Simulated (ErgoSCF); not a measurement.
**[NH3]+ (SMILES [NH3+]) at 4 levels**

We compute a comparison of 4 runs (UB3LYP/MIDI, UHFLYP/MIDI, UHSE(Ergo)/Turbomole-TZVP, UBPW91(Ergo)/Huz-II) of [NH3]+. 

The calculation is run with ErgoSCF 3.8.

8 further runs of the same task are left out: 3 that didn't finish, 5 set aside as unsound or not needed.

### Step 1. Starting point

[NH3]+: 4 atoms, total charge +1, spin state doublet. As SMILES, `[NH3+]`. The coordinates come from a GFN2-xTB relaxation.

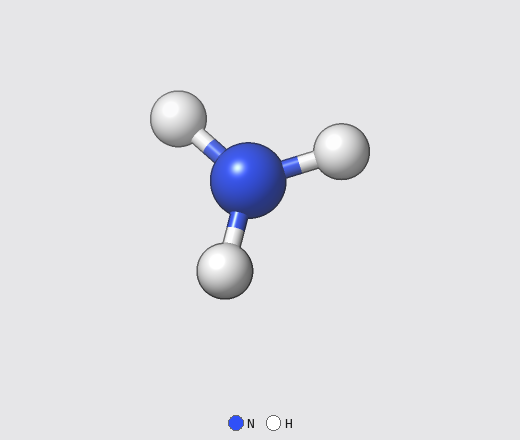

Viewed from a chosen angle; nitrogen blue, hydrogen white.

### Step 2. The energy at UB3LYP/MIDI (run 1)

File job.ego:

```
set_nthreads("env")
molecule_inline
N  0.00026456 -0.00154958 -0.00062361
H  0.96508313 -0.45117211 1.62384166
H  -1.88114677 -0.45262720 -0.16971630
H  0.91579907 0.90532999 -1.45350175
EOF
XC.radint = 1e-07
XC.sparse_mode = 0
scf.max_number_of_iterations = 92
scf.convergence_threshold = 1e-06
scf.output_mulliken_pop = 1
spin_polarization = 1
charge = 1
tmpdir = "."
basis = "MIDI"
run "B3LYP-G"
```

The run is started by

```bash
$ ergo < job.ego
```

Standard output:

```text
[...]
INDF Weighted mixed functional:
[...]
INSC Energy   1 =        -31.56687630284
[...]
INDE PURIFICATION CONVERGED after 19 iterations
[...]
INDE PURIFICATION CONVERGED after 33 iterations
[...]
INDE PURIFICATION CONVERGED after 25 iterations
[...]
INDE E(LUMO) - E(HOMO) <=          0.43351712124 =         11.79660188662 eV
[...]
INSC Energy   9 =        -55.85972906305  ( diff     -0.000000003650030 )
[...]
RESC CONVERGED after   9 iterations.
RESC FINAL ENERGY:        -55.85972906305
RESC FINAL <S2> =          0.75315011412
[...]
INSC SCF: dipole_moment_x [atomic units] =      -0.00016226
INSC SCF: dipole_moment_y [atomic units] =       0.00066711
INSC SCF: dipole_moment_z [atomic units] =       0.00030406
[...]
```

Run time: 2 s. Hardware: 1 thread of Intel Xeon at 2.50GHz (Skylake/Cascade Lake), shared host; peak memory 0.27 GiB.

### Step 3. The energy at UHFLYP/MIDI (run 2)

File run.inp:

```
set_nthreads("env")
molecule_inline Angstrom
N      0.000140    -0.000820    -0.000330
H      0.510700    -0.238750     0.859300
H     -0.995460    -0.239520    -0.089810
H      0.484620     0.479080    -0.769160
EOF
tmpdir = "."
scf.max_number_of_iterations = 100
spin_polarization = 1
scf.output_mulliken_pop = 1
charge = 1
use_6_d_functions = 1
XC.type = "GC2"
basis = "MIDI"
run "Combine hf=1 lyp=1"
```

The run is started by

```bash
$ ergo run.inp
```

Standard output:

```text
[...]
INMA  use_6_d_functions := 1
[...]
INSC Energy   1 =        -30.38334195704
[...]
INDE PURIFICATION CONVERGED after 19 iterations
[...]
INDE PURIFICATION CONVERGED after 30 iterations
[...]
INDE PURIFICATION CONVERGED after 21 iterations
[...]
INDE E(LUMO) - E(HOMO) <=          0.82379150771 =         22.41650900964 eV
[...]
INSC Energy  11 =        -55.82593182793  ( diff     -0.000000000000682 )
[...]
RESC CONVERGED after  11 iterations.
RESC FINAL ENERGY:        -55.82593182793
RESC FINAL <S2> =          0.75655030276
[...]
INSC SCF: dipole_moment_x [atomic units] =      -0.00017865
INSC SCF: dipole_moment_y [atomic units] =       0.00076449
INSC SCF: dipole_moment_z [atomic units] =       0.00035035
[...]
```

Run time: 2.1 s. Hardware: 1 thread of Intel Xeon at 2.50GHz (Skylake/Cascade Lake), shared host; peak memory 0.27 GiB.

### Step 4. The energy at UHSE(Ergo)/Turbomole-TZVP (run 3)

File geom.xyz:

```xyz
4

N      0.000140    -0.000820    -0.000330
H      0.510700    -0.238750     0.859300
H     -0.995460    -0.239520    -0.089810
H      0.484620     0.479080    -0.769160
```

The run is started by

```bash
$ ergo -m geom.xyz -e 'set_nthreads(1)' -e 'charge = 1' -e 'scf.convergence_threshold = 1e-06' -e 'spin_polarization = 1' -e 'XC.type = "GC2"' -e 'tmpdir = "."' -e 'basis = "Turbomole-TZVP"' -e 'scf.max_number_of_iterations = 150' -e 'scf.output_mulliken_pop = 1' -e 'run "HSE"'
```

Standard output:

```text
[...]
INSC SCF_general constructor, number of basis functions: 37
[...]
INSC Energy   1 =        -19.65445613530
[...]
INDE PURIFICATION CONVERGED after 28 iterations
[...]
INDE PURIFICATION CONVERGED after 44 iterations
[...]
INDE PURIFICATION CONVERGED after 33 iterations
[...]
INDE E(LUMO) - E(HOMO) <=          0.38134446229 =         10.37691150570 eV
[...]
INSC Energy   9 =        -56.23558544772  ( diff     -0.000000001965759 )
[...]
RESC CONVERGED after   9 iterations.
RESC FINAL ENERGY:        -56.23558544772
RESC FINAL <S2> =          0.75422526356
[...]
INSC SCF: dipole_moment_x [atomic units] =      -0.00012270
INSC SCF: dipole_moment_y [atomic units] =       0.00049277
INSC SCF: dipole_moment_z [atomic units] =       0.00023186
[...]
```

It took 6.9 s on 1 thread of Intel Xeon at 2.50GHz (Skylake/Cascade Lake), shared host; peak memory 0.27 GiB.

### Step 5. A single-point energy at UBPW91(Ergo)/Huz-II (run 4)

geom.xyz: that of step 4 with these lines changed.

```diff
@@ -1,3 +1,3 @@
 4
-
+H3N
 N      0.000140    -0.000820    -0.000330
```

File input.ego:

```
set_nthreads(1)
molecule "geom.xyz"
scf.output_mulliken_pop = 1
charge = 1
XC.type = "LMG"
basis = "Huz-II"
scf.use_diagonalization = 1
spin_polarization = 1
scf.convergence_threshold = 1e-06
scf.max_number_of_iterations = 80
tmpdir = "."
run "BPW91"
```

The run is started by

```bash
$ ergo input.ego
```

Standard output:

```text
[...]
INDF Weighted mixed functional:
[...]
INSC Energy   1 =        -20.50263402310
[...]
INDE E_LUMO =         -0.51962513257
[...]
INSC Energy  10 =        -56.20429260155  ( diff     -0.000000000008058 )
[...]
RESC CONVERGED after  10 iterations.
RESC FINAL ENERGY:        -56.20429260155
RESC FINAL <S2> =          0.75504921356
[...]
INSC SCF: dipole_moment_x [atomic units] =      -0.00011000
INSC SCF: dipole_moment_y [atomic units] =       0.00043073
INSC SCF: dipole_moment_z [atomic units] =       0.00020416
[...]
```

It took 3.9 s on 1 thread of Intel Xeon at 2.50GHz (Skylake/Cascade Lake), shared host; peak memory 0.27 GiB.

### Step 6. All runs side by side

```csv
run,level,Cartesian functions,integration grid,energy (Eh),⟨S²⟩,wall time
1,UB3LYP/MIDI,no,Turbo,-55.859729,0.753,2 s
2,UHFLYP/MIDI,yes,GC2,-55.825932,0.757,2.1 s
3,UHSE(Ergo)/Turbomole-TZVP,no,GC2,-56.235585,0.754,6.9 s
4,UBPW91(Ergo)/Huz-II,no,LMG,-56.204293,0.755,3.9 s
```

### Step 7. Results

| quantity | value |
| --- | --- |
| run 4: total energy | -56.20429 Eh |
| run 4: ⟨S²⟩ | 0.755 |

**Reading.** Totals of different functionals can't be ranked against each other. All runs together took 15 s, the longest 6.9 s.
